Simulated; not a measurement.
# LiCd2Pt: a trial structure relaxed

Aim: relax LiCd2Pt from this start, CaFeO2 type (P4/mmm, No. 123), and see where it ends.

Method: DFT PBE, scalar-relativistic, plane waves, PAW.

### 1 The system as given

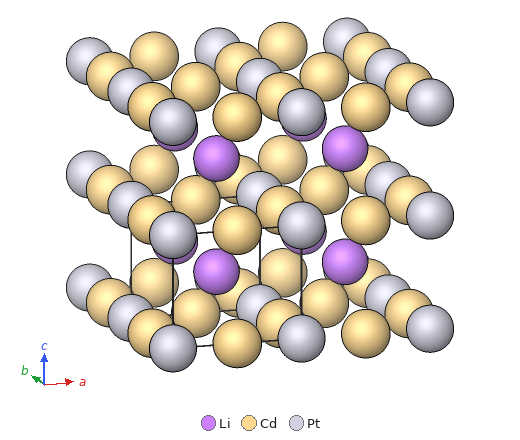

The starting structure, seen slightly off an axis (lithium purple, cadmium orange, platinum light grey). 2×2×2 cells are drawn. Atoms on the faces are drawn again on the opposite ones.

As a file:

```
Li Cd Pt
1.0
     4.25830    0.00000    0.00000
     0.00000    4.25830    0.00000
     0.00000    0.00000    3.67117
Li Cd Pt
1 2 1
Direct
  0.50000 0.50000 0.50000
  0.50000 0.00000 0.00000
  0.00000 0.50000 0.00000
  0.00000 0.00000 0.00000
```

### 2 A first look at the start

The input, input.yaml:

```yaml
crystal:
  lattice:
    - [4.2582971267, 0.0, 0.0]
    - [0.0, 4.2582971267, 0.0]
    - [0.0, 0.0, 3.6711654448]
  atoms:
    - { symbol: Li, position: [0.5, 0.5, 0.5] }
    - { symbol: Cd, position: [0.5, 0.0, 0.0] }
    - { symbol: Cd, position: [0.0, 0.5, 0.0] }
    - { symbol: Pt, position: [0.0, 0.0, 0.0] }
basis:
  ecutwfc: 420
kpoints:
  mp_grid: { grid: [4, 4, 6] }
hamiltonian:
  xc: pbe
scf:
  occupations: { method: gaussian, width: 0.1 }
  lower_state_search: "off"
output:
  forces: true
  stress: true
  eigenvalues: true
```

Launch:

```sh
> dft run input.yaml --threads 1 --pin off --max-ram 2560MiB --backend cpu --events-out ev --progress --plain --runs-dir out
```

The program printed, cut to the lines that bear on the results:

```text
[...]
SCF converged after 7 iterations
Free energy (F): -29227.703311 eV
[...]
E sigma→0 (E₀):  -29227.701849 eV
Entropy (-TS):   -0.002924 eV (-0.731 meV/atom)
Fermi energy:    15.406406 eV
[...]
--- Forces (eV/Å), atoms counted from 1 ---
  atom   1  Li     0.00000000     0.00000000     0.00000000
  atom   2  Cd     0.00000000     0.00000000     0.00000000
  atom   3  Cd     0.00000000     0.00000000     0.00000000
  atom   4  Pt    -0.00000000    -0.00000000     0.00000000
[...]
--- Stress (GPa, compression-positive) ---
      132.339852       0.000000       0.000000
        0.000000     132.339852       0.000000
        0.000000       0.000000       2.964757
  P = ⅓ Tr σ = 89.2148 GPa (892.148 kbar)
--- Band table (eV; the first three rows and the last of 24) ---
[...]
```

It took 3.6 s on 1 thread of Arm Neoverse V1, shared host; peak memory 0.35 GiB.

From the probe: pressure 89.2 GPa, largest force 0.00 eV/Å, gap on this mesh none (metal). Stress or forces are large, so a loose relaxation on a coarse mesh comes first.

### 3 Coarse relaxation

Edit input.yaml of step 2 so:

```diff
@@ -23 +23,6 @@
   eigenvalues: true
+relax:
+  adjacent_minimum: "off"
+  f_tol: 0.04
+  max_steps: 70
+  cell: { stress_tol: 0.4 }
```

Launch:

```sh
> dft run input.yaml --threads 1 --pin off --max-ram 2560MiB --backend cpu --events-out ev --progress --plain --runs-dir out
```

The program printed:

```text
Warning: RAYON_NUM_THREADS=1 ignored (pool sized by the plan → 1); use --threads N
Engine: dft, aarch64-unknown-linux-gnu
Pseudopotentials: kind: paw
Pseudopotential: Li, paw, valence charge 3, recommended cutoff 420 eV (normal), Li.paw
Pseudopotential: Cd, paw, valence charge 20, recommended cutoff 420 eV (normal), Cd.paw
Pseudopotential: Pt, paw, valence charge 18, recommended cutoff 420 eV (normal), Pt.paw
Functional definition: PBE
  parameter kappa = 0.804
  parameter beta = 0.06672455060314922
  exchange = pbe_x(kappa = kappa, mu = beta*pi^2/3)
  correlation = pbe_c(beta = beta)
Crystal: 4 atoms, lattice volume = 66.570 Å³
Basis set: ecut = 420 eV, 1301 PW (Γ), exchange–correlation on 60×60×50 points (8 copies of the dense FFT grid, shifted against one another)
Bands: 37, of which v1, the nominal top of the filled ones, is band 31 counted from 1 (30 counted from 0)
Symmetry: 16 space group operations
Space group: P4/mmm (ITA 123), of the structure as read, at distance tolerance 4.1e-5 Å
k-points: 24 of 96
Non-local potential: Li, projectors of the file, l = 0: 3, l = 1: 2, l = 2: 1
Non-local potential: Cd, projectors of the file, l = 0: 3, l = 1: 2, l = 2: 2, l = 3: 1
Non-local potential: Pt, projectors of the file, l = 0: 3, l = 1: 2, l = 2: 2, l = 3: 1
PAW form: soft (Blöchl's): semilocal exchange-correlation on the pseudo side does not see the compensation charge
PAW one-centre angular grid: Li, 110 points (default); XC on 64 Gauss nodes
PAW one-centre angular grid: Cd, 590 points (default); XC on 64 Gauss nodes
PAW one-centre angular grid: Pt, 590 points (default); XC on 64 Gauss nodes
Initial density: superposition of atomic densities (neutral atoms: chi_scale 0, normalization atom), corrected by the library's trained network
Initial wavefunctions: pseudopotential atomic-orbital guess
Functional: x = pbe(κ = 0.804, μ = 0.2195149727645171), c = pbe(β = 0.06672455060314922)
SCF iter   1: F=—  HF=-29227.707316 eV  |F-HF|=—  |Δ(HF+E_count)|=         —  Δρ=6.93e-3  dr2=3.02e-2  ethr=1.77e-3  ⟨swp⟩=6.4  Hψ=3461  notcnv=0  defer=4
preconditioner: auto → Kerker (q_TF=auto, 2.689 Å⁻¹)  [metal: Δε(μ)=0.102 eV  Ē_g=12.309 eV  σ=0.100 eV  W_gap=0.49  n_scr=18 (ndim 8)  ℏωp=26.9 eV  f_vac=0.000  D(μ)=0.67/eV (n_scr^D=0)]
SCF iter   2: F=—  HF=-29227.707757 eV  |F-HF|=—  |Δ(HF+E_count)|=   4.41e-4  Δρ=3.49e-3  dr2=1.04e-2  ethr=4.94e-5  ⟨swp⟩=2.1  Hψ=1251  notcnv=0  defer=6
SCF iter   3: F=—  HF=-29227.703908 eV  |F-HF|=—  |Δ(HF+E_count)|=   3.85e-3  Δρ=9.91e-4  dr2=1.59e-3  ethr=1.70e-5  ⟨swp⟩=2.0  Hψ=1004  notcnv=0  defer=6
SCF iter   4: F=—  HF=-29227.703449 eV  |F-HF|=—  |Δ(HF+E_count)|=   4.59e-4  Δρ=4.63e-4  dr2=2.30e-4  ethr=2.60e-6  ⟨swp⟩=2.1  Hψ=1176  notcnv=0  defer=6
SCF iter   5: F=—  HF=-29227.703384 eV  |F-HF|=—  |Δ(HF+E_count)|=   6.54e-5  Δρ=1.18e-4  dr2=1.14e-5  ethr=3.78e-7  ⟨swp⟩=2.3  Hψ=1250  notcnv=0  defer=6
SCF iter   6: F=—  HF=-29227.703311 eV  |F-HF|=—  |Δ(HF+E_count)|=   7.33e-5  Δρ=3.34e-5  dr2=6.30e-7  ethr=1.87e-8  ⟨swp⟩=2.0  Hψ=1263  notcnv=0  defer=6
SCF iter   7: F=-29227.703311 eV  HF=-29227.703311 eV  |F-HF|=3.06e-10  |Δ(HF+E_count)|=   2.06e-7  Δρ=1.07e-5  dr2=9.19e-8  ethr=1.64e-10  ⟨swp⟩=8.9  Hψ=3840  notcnv=0
SCF 1 converged in 7 iterations: F = -29227.703311 eV  dr2 = 9.19e-8
relax step   1: F+E_penalty+E_count = -29227.70331079 eV  Δ(F+E_penalty+E_count) = +0.000e0 eV  max|allowed force component| = 5.029e-29 eV/Å  Δτ_max = 0.0000 Å  P = +89.215 GPa  Ω = 66.570 Å³  (7 SCF iters, dr2 threshold 1.00e-7 eV, accepted)
Crystal: 4 atoms, lattice volume = 73.293 Å³
Basis set: ecut = 420 eV, 1445 PW (Γ), exchange–correlation on 60×60×50 points (8 copies of the dense FFT grid, shifted against one another)
Initial density: handed on by an earlier stage of this run
Initial wavefunctions: those handed on with the density
iter 1 solved again at ethr=6.68e-5 eV; its pass at ethr=3.10e-3 eV (dr2=4.07e-2 eV) is discarded
SCF iter   1: F=—  HF=-29231.956293 eV  |F-HF|=—  |Δ(HF+E_count)|=         —  Δρ=7.36e-3  dr2=3.93e-2  ethr=6.68e-5  ⟨swp⟩=1.4  Hψ=4575  notcnv=0
preconditioner: auto → Resta (q_TF=auto, 2.646 Å⁻¹)  ε∞=6.0  [insulator: Δε(μ)=0.206 eV  Ē_g=11.513 eV  σ=0.100 eV  W_gap=0.82  n_scr=26 (ndim 8)  ℏωp=25.7 eV  f_vac=0.000  D(μ)=1.10/eV (n_scr^D=4)  ε∞_Penn≈6.0]
SCF iter   2: F=—  HF=-29231.948295 eV  |F-HF|=—  |Δ(HF+E_count)|=   8.00e-3  Δρ=3.44e-3  dr2=1.27e-2  ethr=6.44e-5  ⟨swp⟩=2.0  Hψ=983  notcnv=0
SCF iter   3: F=—  HF=-29231.944747 eV  |F-HF|=—  |Δ(HF+E_count)|=   3.55e-3  Δρ=1.29e-3  dr2=1.79e-3  ethr=2.08e-5  ⟨swp⟩=2.0  Hψ=1007  notcnv=0
SCF iter   4: F=—  HF=-29231.944265 eV  |F-HF|=—  |Δ(HF+E_count)|=   4.82e-4  Δρ=3.59e-4  dr2=1.25e-4  ethr=2.94e-6  ⟨swp⟩=2.0  Hψ=1392  notcnv=0
SCF iter   5: F=—  HF=-29231.944200 eV  |F-HF|=—  |Δ(HF+E_count)|=   6.49e-5  Δρ=8.62e-5  dr2=6.16e-6  ethr=2.06e-7  ⟨swp⟩=2.3  Hψ=1341  notcnv=0
SCF iter   6: F=—  HF=-29231.944200 eV  |F-HF|=—  |Δ(HF+E_count)|=   3.82e-7  Δρ=2.58e-5  dr2=4.89e-7  ethr=1.01e-8  ⟨swp⟩=2.1  Hψ=1337  notcnv=0
SCF iter   7: F=-29231.944200 eV  HF=-29231.944200 eV  |F-HF|=2.34e-9  |Δ(HF+E_count)|=   7.45e-8  Δρ=8.91e-6  dr2=4.68e-8  ethr=6.56e-10  ⟨swp⟩=6.0  Hψ=3417  notcnv=0
SCF 2 converged in 7 iterations: F = -29231.944200 eV  dr2 = 4.68e-8
relax step   2: F+E_penalty+E_count = -29231.94419952 eV  Δ(F+E_penalty+E_count) = -4.241e0 eV  max|allowed force component| = 3.826e-29 eV/Å  Δτ_max = 0.0000 Å  P = +50.827 GPa  Ω = 73.293 Å³  energy of the carried Pulay correction = -3.473e-3 eV  (7 SCF iters, dr2 threshold 4.00e-7 eV, accepted)
Crystal: 4 atoms, lattice volume = 79.645 Å³
Basis set: ecut = 420 eV, 1557 PW (Γ), exchange–correlation on 60×60×50 points (8 copies of the dense FFT grid, shifted against one another)
iter 1 solved again at ethr=2.25e-5 eV; its pass at ethr=3.10e-3 eV (dr2=1.37e-2 eV) is discarded
SCF iter   1: F=—  HF=-29234.476223 eV  |F-HF|=—  |Δ(HF+E_count)|=         —  Δρ=4.67e-3  dr2=1.37e-2  ethr=2.25e-5  ⟨swp⟩=2.0  Hψ=5108  notcnv=0
preconditioner: auto → Resta (q_TF=auto, 2.610 Å⁻¹)  ε∞=6.1  [insulator: Δε(μ)=0.160 eV  Ē_g=10.860 eV  σ=0.100 eV  W_gap=0.60  n_scr=26 (ndim 8)  ℏωp=24.6 eV  f_vac=0.000  D(μ)=0.79/eV (n_scr^D=0)  ε∞_Penn≈6.1]
SCF iter   2: F=—  HF=-29234.474116 eV  |F-HF|=—  |Δ(HF+E_count)|=   2.11e-3  Δρ=2.57e-3  dr2=4.49e-3  ethr=2.24e-5  ⟨swp⟩=1.0  Hψ=889  notcnv=0
SCF iter   3: F=—  HF=-29234.473005 eV  |F-HF|=—  |Δ(HF+E_count)|=   1.11e-3  Δρ=4.85e-4  dr2=3.50e-4  ethr=7.36e-6  ⟨swp⟩=2.0  Hψ=1406  notcnv=0
SCF iter   4: F=—  HF=-29234.473193 eV  |F-HF|=—  |Δ(HF+E_count)|=   1.88e-4  Δρ=1.87e-4  dr2=5.66e-5  ethr=5.74e-7  ⟨swp⟩=2.0  Hψ=1040  notcnv=0
SCF iter   5: F=—  HF=-29234.473181 eV  |F-HF|=—  |Δ(HF+E_count)|=   1.24e-5  Δρ=7.35e-5  dr2=5.90e-6  ethr=9.27e-8  ⟨swp⟩=2.0  Hψ=1049  notcnv=0
SCF iter   6: F=—  HF=-29234.473179 eV  |F-HF|=—  |Δ(HF+E_count)|=   1.29e-6  Δρ=2.99e-5  dr2=6.70e-7  ethr=9.68e-9  ⟨swp⟩=2.0  Hψ=1449  notcnv=0
SCF iter   7: F=-29234.473179 eV  HF=-29234.473179 eV  |F-HF|=3.78e-10  |Δ(HF+E_count)|=   5.19e-8  Δρ=5.20e-6  dr2=2.71e-8  ethr=6.56e-10  ⟨swp⟩=5.2  Hψ=3376  notcnv=0
SCF 3 converged in 7 iterations: F = -29234.473179 eV  dr2 = 2.71e-8
relax step   3: F+E_penalty+E_count = -29234.47317928 eV  Δ(F+E_penalty+E_count) = -2.529e0 eV  max|allowed force component| = 7.415e-29 eV/Å  Δτ_max = 0.0000 Å  P = +26.323 GPa  Ω = 79.645 Å³  energy of the carried Pulay correction = -6.514e-3 eV  (7 SCF iters, dr2 threshold 4.00e-7 eV, accepted)
[... from here on, the SCF cycles and remarks between the steps are left out ...]
relax step   4: F+E_penalty+E_count = -29235.77612553 eV  Δ(F+E_penalty+E_count) = -1.303e0 eV  max|allowed force component| = 1.130e-29 eV/Å  Δτ_max = 0.0000 Å  P = +10.672 GPa  Ω = 85.157 Å³  energy of the carried Pulay correction = -9.013e-3 eV  (7 SCF iters, dr2 threshold 4.00e-7 eV, accepted)
relax step   5: F+E_penalty+E_count = -29236.27169749 eV  Δ(F+E_penalty+E_count) = -4.956e-1 eV  max|allowed force component| = 3.121e-29 eV/Å  Δτ_max = 0.0000 Å  P = +2.430 GPa  Ω = 86.104 Å³  energy of the carried Pulay correction = -9.615e-3 eV  (8 SCF iters, dr2 threshold 4.00e-7 eV, accepted)
relax step   6: F+E_penalty+E_count = -29236.48334022 eV  Δ(F+E_penalty+E_count) = -2.116e-1 eV  max|allowed force component| = 3.629e-29 eV/Å  Δτ_max = 0.0000 Å  P = -0.655 GPa  Ω = 83.826 Å³  energy of the carried Pulay correction = -8.857e-3 eV  (7 SCF iters, dr2 threshold 4.00e-7 eV, accepted)
relax step   7: F+E_penalty+E_count = -29236.60409929 eV  Δ(F+E_penalty+E_count) = -1.208e-1 eV  max|allowed force component| = 7.100e-30 eV/Å  Δτ_max = 0.0000 Å  P = -0.644 GPa  Ω = 80.172 Å³  energy of the carried Pulay correction = -7.451e-3 eV  (8 SCF iters, dr2 threshold 4.00e-7 eV, accepted)
relax step   8: F+E_penalty+E_count = -29236.61167158 eV  Δ(F+E_penalty+E_count) = -7.572e-3 eV  max|allowed force component| = 3.668e-29 eV/Å  Δτ_max = 0.0000 Å  P = -0.141 GPa  Ω = 79.252 Å³  energy of the carried Pulay correction = -7.072e-3 eV  (6 SCF iters, dr2 threshold 4.00e-7 eV, accepted)
relax step   9: F+E_penalty+E_count = -29236.61304947 eV  Δ(F+E_penalty+E_count) = -1.378e-3 eV  max|allowed force component| = 8.677e-30 eV/Å  Δτ_max = 0.0000 Å  P = +0.071 GPa  Ω = 78.757 Å³  energy of the carried Pulay correction = -6.868e-3 eV  (6 SCF iters, dr2 threshold 4.00e-7 eV, accepted)
relax step  10: F+E_penalty+E_count = -29236.80966082 eV  Δ(F+E_penalty+E_count) = -1.966e-1 eV  max|allowed force component| = 1.026e-29 eV/Å  Δτ_max = 0.0000 Å  P = +4.212 GPa  Ω = 78.757 Å³  stress off target by 6.16e0 GPa  SCF on the basis re-selected at this cell (its energy is not comparable with the rows above)  (8 SCF iters)
relax step  11: F+E_penalty+E_count = -29236.87053019 eV  Δ(F+E_penalty+E_count) = -6.087e-2 eV  max|allowed force component| = 8.875e-30 eV/Å  Δτ_max = 0.0000 Å  P = +1.343 GPa  Ω = 81.113 Å³  energy of the carried Pulay correction = -8.297e-4 eV  (7 SCF iters, dr2 threshold 4.00e-7 eV, accepted)
relax step  12: F+E_penalty+E_count = -29236.88022110 eV  Δ(F+E_penalty+E_count) = -9.691e-3 eV  max|allowed force component| = 2.899e-29 eV/Å  Δτ_max = 0.0000 Å  P = -0.160 GPa  Ω = 82.382 Å³  energy of the carried Pulay correction = -1.301e-3 eV  (6 SCF iters, dr2 threshold 4.00e-7 eV, accepted)
iter 1 solved again at ethr=8.91e-8 eV; its pass at ethr=3.10e-3 eV (dr2=5.44e-5 eV) is discarded
SCF iter   1: F=—  HF=-29236.881318 eV  |F-HF|=—  |Δ(HF+E_count)|=         —  Δρ=1.37e-4  dr2=2.02e-6  ethr=8.91e-8  ⟨swp⟩=3.0  Hψ=5449  notcnv=0
preconditioner: auto → Kerker (q_TF=auto, 2.595 Å⁻¹)  [metal: Δε(μ)=0.041 eV  Ē_g=10.394 eV  σ=0.100 eV  W_gap=0.22  n_scr=22 (ndim 8)  ℏωp=24.2 eV  f_vac=0.000  D(μ)=1.69/eV (n_scr^D=8)]
SCF iter   2: F=—  HF=-29236.881280 eV  |F-HF|=—  |Δ(HF+E_count)|=   3.86e-5  Δρ=6.87e-5  dr2=5.45e-7  ethr=3.31e-9  ⟨swp⟩=2.0  Hψ=1468  notcnv=0
SCF iter   3: F=—  HF=-29236.881290 eV  |F-HF|=—  |Δ(HF+E_count)|=   1.01e-5  Δρ=1.34e-5  dr2=3.19e-8  ethr=8.93e-10  ⟨swp⟩=2.0  Hψ=1549  notcnv=0
SCF iter   4: F=-29236.881290 eV  HF=-29236.881290 eV  |F-HF|=9.39e-10  |Δ(HF+E_count)|=   2.51e-7  Δρ=1.48e-6  dr2=2.08e-9  ethr=4.20e-12  ⟨swp⟩=3.2  Hψ=3318  notcnv=0
SCF 13 converged in 4 iterations: F = -29236.881290 eV  dr2 = 2.08e-9
relax step  13: F+E_penalty+E_count = -29236.88129005 eV  Δ(F+E_penalty+E_count) = -1.069e-3 eV  max|allowed force component| = 8.875e-30 eV/Å  Δτ_max = 0.0000 Å  P = -0.179 GPa  Ω = 82.382 Å³  stress off target by 1.88e-1 GPa  SCF on the basis re-selected at this cell (its energy is not comparable with the rows above)  (4 SCF iters)
basis re-selected at this cell: Δ(F+E_penalty+E_count) = -1.069e-3 eV, ΔP = -0.018 GPa vs the last step (what re-selecting the basis moved, of the pressure what is left beyond the Pulay correction that the steps carried, after the strain that the cell walked since its last selection, with what the two solves' SCF thresholds leave and, on support functions, any second-order correction that the steps lacked; it is no measure of the basis error at this ecutwfc). This SCF's stress stands 1.88e-1 GPa from its target on what of the cell is left free (relax.cell.stress_tol is 4.00e-1 GPa) and its largest allowed force component is 8.87e-30 eV/Å (relax.f_tol is 4.00e-2 eV/Å): within both
SCF converged after 4 iterations
Free energy (F): -29236.881290 eV
Harris-Foulkes:  -29236.881290 eV  (|F-HF|=9.39e-10)
Internal energy: -29236.872816 eV  (E = F + TS)
E sigma→0 (E₀):  -29236.877053 eV
Entropy (-TS):   -0.008474 eV (-2.118 meV/atom)
Fermi energy:    11.598682 eV
--- Per-component energies (eV) ---
  E_band       = -1277.122810
  E_kinetic    = 1669.507846
  E_local      = -9555.632934  (includes V_loc(G=0)·N_el)
  E_nonlocal   = 231.094471
  E_hartree    = 4257.999229
  E_xc         = -626.053710
  E_vxc        = -759.951023  (∫ρ·V_xc dr)
  E_paw        = -17639.208641  (= ΣΔE_a)
  E_vpaw       = -1378.139768  (= ΣTr[D̂ρ^β])
  E_aug_tail   = 0.000226  (compensation charges beyond the density's cutoff)
  E_ewald      = -7574.579304
  E_smearing   = -0.008474  (= −TS)
  E_closure    = 0.000000  (closes the sum)
  Σ components = -29236.881290   (vs F -29236.881290, Δ=0.00e0)
--- Forces (eV/Å), atoms counted from 1 ---
  atom   1  Li     0.00000000     0.00000000     0.00000000
  atom   2  Cd     0.00000000     0.00000000     0.00000000
  atom   3  Cd     0.00000000     0.00000000     0.00000000
  atom   4  Pt     0.00000000    -0.00000000     0.00000000
  max |Σ_I F_I| component: 1.50e-29 eV/Å
--- Stress (GPa, compression-positive) ---
       -0.188166       0.000000       0.000000
        0.000000      -0.188166       0.000000
        0.000000       0.000000      -0.160106
  P = ⅓ Tr σ = -0.1788 GPa (-1.788 kbar)
--- Band table (eV; the first three rows and the last of 24) ---
  k-point 0: bands = ["-91.0107", "-91.0106", "-85.8836", "-52.0804", "-52.0804", "-52.0694", "-52.0693", "-52.0155", "-52.0155", "-40.2037", "-40.2037", "-39.9364", "-35.3027", "2.2891", "2.3893", "2.6096", "2.7290", "2.8085", "3.3477", "3.3493", "3.3493", "3.4219", "3.4219", "4.2917", "7.3294", "8.0821", "9.6106", "10.3222", "10.3222", "10.6958", "10.6958", "12.8864", "13.3205", "14.9618", "14.9618", "18.6873", "20.1692"]
  k-point 1: bands = ["-91.0102", "-91.0101", "-85.8826", "-52.0796", "-52.0796", "-52.0791", "-52.0789", "-52.0148", "-52.0148", "-40.2012", "-40.2012", "-39.9656", "-35.3005", "2.4435", "2.6076", "2.7499", "2.7668", "2.9030", "3.1617", "3.1617", "3.2723", "3.2723", "3.3611", "4.7755", "7.6378", "8.7376", "9.6767", "9.9372", "9.9372", "11.3253", "11.3253", "12.9473", "13.4633", "15.6880", "15.6880", "17.2311", "19.6274"]
  k-point 2: bands = ["-91.0090", "-91.0089", "-85.8806", "-52.0984", "-52.0982", "-52.0781", "-52.0781", "-52.0133", "-52.0133", "-40.1962", "-40.1962", "-40.0236", "-35.2962", "2.6121", "2.7787", "2.8209", "2.8209", "2.8431", "2.9933", "2.9933", "3.0799", "3.3515", "3.3881", "6.3228", "8.5396", "9.3643", "9.3643", "9.8171", "10.1786", "12.8458", "12.8458", "13.1500", "13.7150", "14.1127", "17.2015", "17.2015", "18.5804"]
  k-point 23: bands = ["-91.0084", "-91.0084", "-85.8796", "-52.1079", "-52.1079", "-52.0781", "-52.0766", "-52.0124", "-52.0111", "-40.1965", "-40.1965", "-40.0526", "-35.2940", "2.6745", "2.7419", "2.8738", "2.9566", "3.0801", "3.0801", "3.1285", "3.1285", "3.6051", "3.6051", "8.2901", "8.2901", "8.8550", "8.9319", "8.9970", "11.6525", "11.6525", "12.1161", "12.8777", "12.8777", "13.9506", "14.1636", "15.9964", "21.1332"]
--- Relaxed structure (11 steps of the walk, 11 accepted, 2 SCFs on fresh bases) ---
  F+E_penalty+E_count = -29236.88129005 eV   max|allowed force component| = 8.875e-30 eV/Å   (the final SCF, on the basis selected at the relaxed cell)
  cell:  # Å, volume = 82.3820 Å³
    - [5.2758897391797035, -6.475417860804073e-33, 0.0]
    - [-3.237708930402037e-33, 5.2758897391797035, 0.0]
    - [0.0, 0.0, 2.9596552306210526]
  atoms:
    - { symbol: Li, position: [0.5, 0.5, 0.5] }
    - { symbol: Cd, position: [0.5, -2.518592823424282e-35, 0.0] }
    - { symbol: Cd, position: [-1.0869717303883683e-34, 0.5, 0.0] }
    - { symbol: Pt, position: [-3.5812913092361603e-35, -3.013753900505227e-36, 0.0] }
```

Run time: 58 s. Hardware: 1 thread of Arm Neoverse V1, shared host; peak memory 0.38 GiB.

Step by step:

| step | E - E(step 1) (eV/cell) | largest force component (eV/Å) | pressure (GPa) | volume (Å³) |
| --- | --- | --- | --- | --- |
| 1 | 0.0000 | 0.0000 | 89.21 | 66.57 |
| 2 | -4.2409 | 0.0000 | 50.83 | 73.29 |
| 3 | -6.7699 | 0.0000 | 26.32 | 79.64 |
| 4 | -8.0728 | 0.0000 | 10.67 | 85.16 |
| 5 | -8.5684 | 0.0000 | 2.43 | 86.10 |
| 6 | -8.7800 | 0.0000 | -0.65 | 83.83 |
| 7 | -8.9008 | 0.0000 | -0.64 | 80.17 |
| 8 | -8.9084 | 0.0000 | -0.14 | 79.25 |
| 9 | -8.9097 | 0.0000 | 0.07 | 78.76 |
| 10 | -9.1063 | 0.0000 | 4.21 | 78.76 |
| 11 | -9.1672 | 0.0000 | 1.34 | 81.11 |
| 12 | -9.1769 | 0.0000 | -0.16 | 82.38 |
| 13 | -9.1780 | 0.0000 | -0.18 | 82.38 |

Step 1 is the start. Steps 10, 13 each repeat the geometry before them on a plane-wave basis chosen anew, so the energy can jump there without any move.

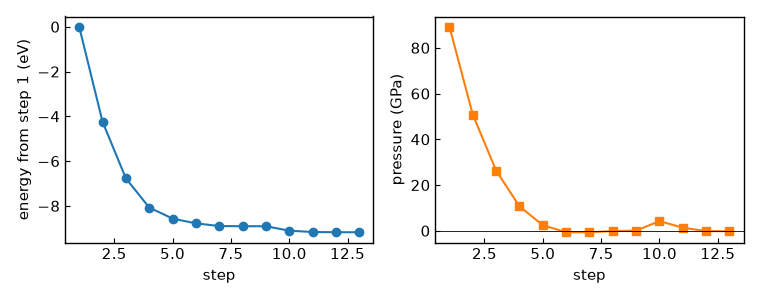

Energy and pressure along the relaxation.

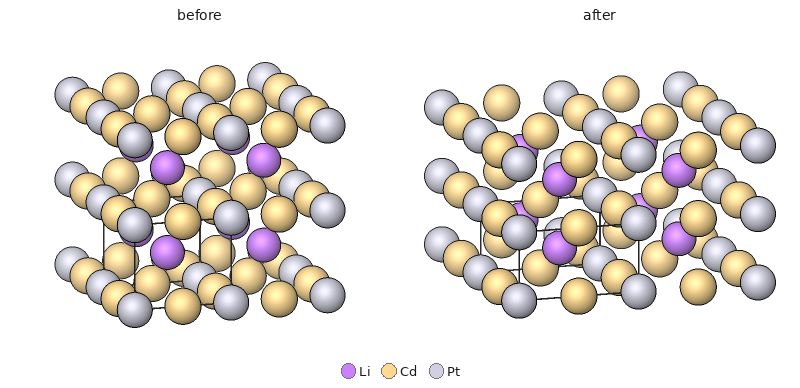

The structure before (left) and after (right) the relaxation, drawn at the same scale.

|  | before | after | change |
| --- | --- | --- | --- |
| a (Å) | 4.258 | 5.276 | +23.9 % |
| b (Å) | 4.258 | 5.276 | +23.9 % |
| c (Å) | 3.671 | 2.960 | -19.4 % |
| volume (Å³/atom) | 16.64 | 20.60 | +23.8 % |
| shortest distance (Å) | 2.129 | 2.638 | +23.9 % |
| space group (0.01 Å) | P4/mmm | P4/mmm | same |

The run keeps the 16 symmetry operations of the start, so it could not have lowered the symmetry.

(Continued in part 2 of 2.)
